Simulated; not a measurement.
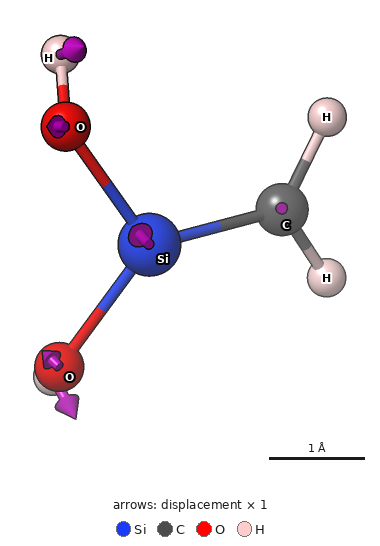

A relaxation of CH4O2Si. The starting structure is drawn; purple arrows show the displacements, at their true length. The two geometries are superimposed by the best rigid fit.

A ball-and-stick model, seen at a tilt.

It is one of the separated products of a reaction.

Theory: RKS PBE0-D4/def2-TZVP. Settings: force threshold 0.005 eV/Å; at most 200 steps.

### Describe the change and its energy.

The largest move after the best rigid fit is that of an H atom, 0.61 Å. By element the largest moves are H 0.61 Å, Si 0.51 Å, O 0.32 Å, C 0.10 Å. Near-neighbour distances that change, for instance: O–Si 1.659 → 1.622 Å, C–Si 1.709 → 1.686 Å. Among the angles between lasting bonds that change: C–Si–O 118.9° → 128.0°, O–Si–O 112.5° → 104.1°, C–Si–O 119.7° → 128.0°. After 8 accepted moves (9 points after the start) the energy has fallen by 52.8 kJ/mol. Largest force component: 1.3 eV/Å at the start, 0.0046 eV/Å at the end. The line search rejected the trial step at point 4 of the run, counted from 0.

The PBE0-D4/def2-TZVP relaxation behind this (8 atoms in its input) took 22 s of wall time on 2 threads of AMD EPYC 7R13. Command: `dft run in.yaml --threads 2 --pin off --events-out ev --progress --plain --max-ram 20480MiB --backend cpu`. The host was shared with other jobs. The program was a development build.
